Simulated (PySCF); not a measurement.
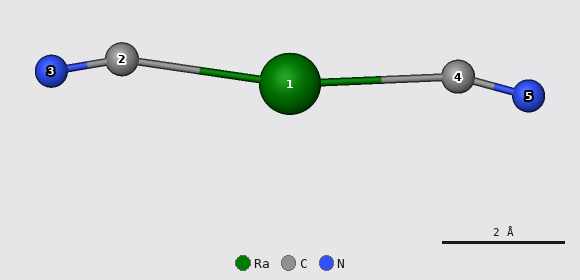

Starting structure of RaC2N2. Style: ball-and-stick. Shown at a tilt.

The start is a saddle point found before, displaced along its imaginary mode.

These are results of PySCF 2.14.0, RKS BP86, Ra CRENBL with ECP78, C def2-SVP, N def2-SVP; non-relativistic Hamiltonian with scalar-relativistic core potentials; density fitting, not measurements.

Input
```
mol = gto.M(atom='''
Ra    -0.00846     0.02263     0.00000
C      0.08758    -0.23416     2.81969
N     -0.00675     0.01804     4.00296
C      0.08758    -0.23416    -2.81969
N     -0.00675     0.01804    -4.00296''',
    basis={'Ra': 'CRENBL', 'C': 'def2-SVP', 'N': 'def2-SVP'},
    ecp={'Ra': 'CRENBL'},
    charge=0, spin=0)
mf = dft.RKS(mol, xc='B88,P86')
mf.grids.atom_grid = (50, 194)  # f atoms: at least (60, 302), unpruned
mf = mf.density_fit()  # Ra AutoAux, C def2-universal-JKFIT, N def2-universal-JKFIT
mf.conv_tol = 1e-08; mf.max_cycle = 55
mf.kernel(dm0)
# quasi-Newton relaxation in Cartesian coordinates to a largest gradient under 0.00045 Eh/bohr, steps kept in the point group
```

Run as
```bash
OMP_NUM_THREADS=2 python run.py
```

**What does the optimiser find from here?**

The atom that moves furthest after the best rigid fit is Ra1 (1.19 Å). By element the largest moves are Ra 1.19 Å, N 0.85 Å, C 0.48 Å. Some distances before and after: Ra1–C2 2.833 → 2.732 Å, C2–N3 1.214 → 1.183 Å. Bond angles that change, for instance: C2–Ra1–C4 168.9° → 117.9°, Ra1–C2–N3 161.6° → 170.0°. Over 27 geometry steps the energy falls by 8.15 kcal/mol. The largest force component goes from 2.9 to 0.0086 eV/Å.

The structure at the end:

```xyz
5

Ra   -0.4240    1.1342    0.0000
C     0.0698   -0.1867    2.3402
N     0.2188   -0.5852    3.4436
C     0.0698   -0.1867   -2.3402
N     0.2188   -0.5852   -3.4436
```

After the run, drawn alike:

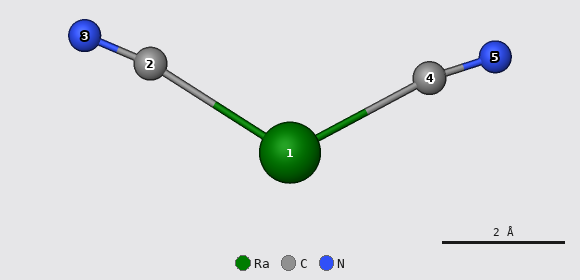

Cost: the PySCF run behind this (5 atoms in its input) took 1.8 min of wall time on 2 threads of Arm Neoverse N1. The host was shared with other jobs.
